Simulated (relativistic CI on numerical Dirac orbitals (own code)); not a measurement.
## Relativistic CI calculation, with input and output: Co²⁺

Co²⁺. Computed at this level: Dirac-Coulomb-Breit CI, KLI orbitals optimised for each configuration, model QED (radiative potential, 1s self-energy scaled to tabulated hydrogen-like ionisation energies), valence Slater integrals scaled by 0.9, multiplet model of core-to-valence dipole absorption in a parametric crystal field (relativistic CI on numerical Dirac orbitals, in-house).

## Input file
```
atom Co  Z=27  charge=2  electrons=25
nucleus A=59  rms_radius_fm=3.7875
hamiltonian dirac-coulomb  breit=on  qed=on  c_scale=1
orbitals kli  potential=per-configuration
slater_scale 0.9
correlation none
mixing on
configurations
  [Ar] 3d7
  [Ne] 3s2 3p5 3d8
end
absorption M2,3 T=80 lorentz=0.8 gauss=0.3
crystal_field Oh 10Dq=19600
```

The program writes its results to a structured record and prints no log; tables and figures of this report are taken from that record.

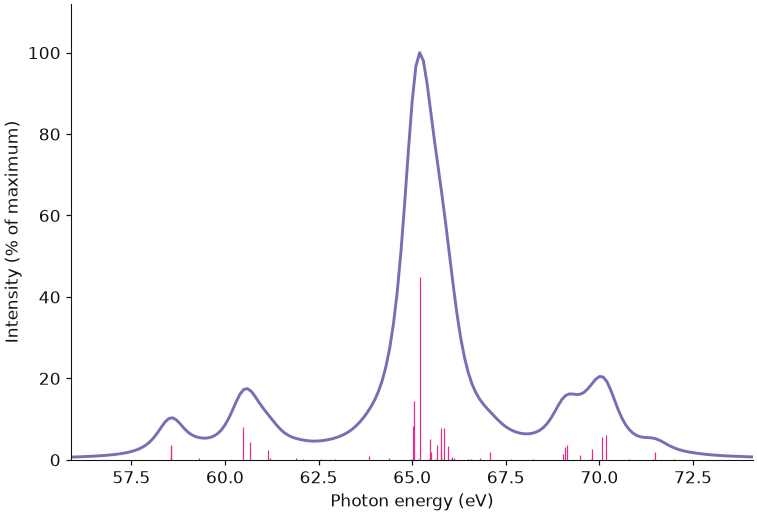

*M₂,₃ X-ray absorption of Co²⁺ (cobalt, Z = 27), [Ar] 3d⁷, in a field of Oh symmetry with 10Dq = 19,600 cm⁻¹. Sticks are the strongest transitions, on a scale of their own. Multiplet model: relativistic Dirac–Coulomb–Breit theory, one configuration a step, Slater integrals scaled by 0.9, 80 K, Voigt broadening (Lorentzian 0.8 eV, Gaussian 0.3 eV full widths), computed with a radial Dirac CI code.*

The main maxima lie at 58.6 eV (10), 60.6 eV (17), 65.2 eV (100) and 70.0 eV (20), heights in % of the largest; the centroid is at 65.3 eV. The ground state has S = 1.50.

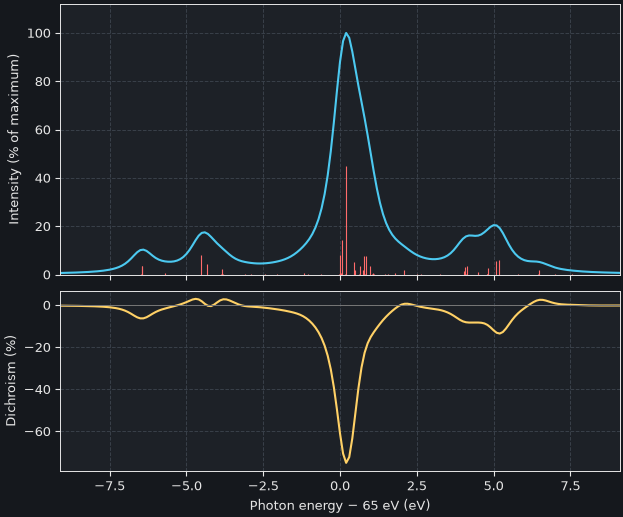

*M₂,₃ X-ray absorption of Co²⁺, [Ar] 3d⁷, in a field of Oh symmetry with 10Dq = 19,600 cm⁻¹. Dichroism is for the ground state at zero temperature, magnetised by an exchange field of 10 meV on Sz.*

The ground state has S = 1.50. The circular dichroism (Δm = −1 less Δm = +1) is largest at 65.2 eV, −75 % of the isotropic maximum. The magnetised ground state has ⟨Lz⟩ = −0.84 and ⟨Sz⟩ = −1.08.

## Summary

| quantity | value |
| --- | --- |
| outcome | converged |
| hardware | 1 CPU thread, shared host |

## Remarks

Caveats: free-ion energies, so absolute edge positions are off by a few eV from solids; core and valence shell share one n, so the strongest features autoionise and are far broader and can lie several eV off in experiment.
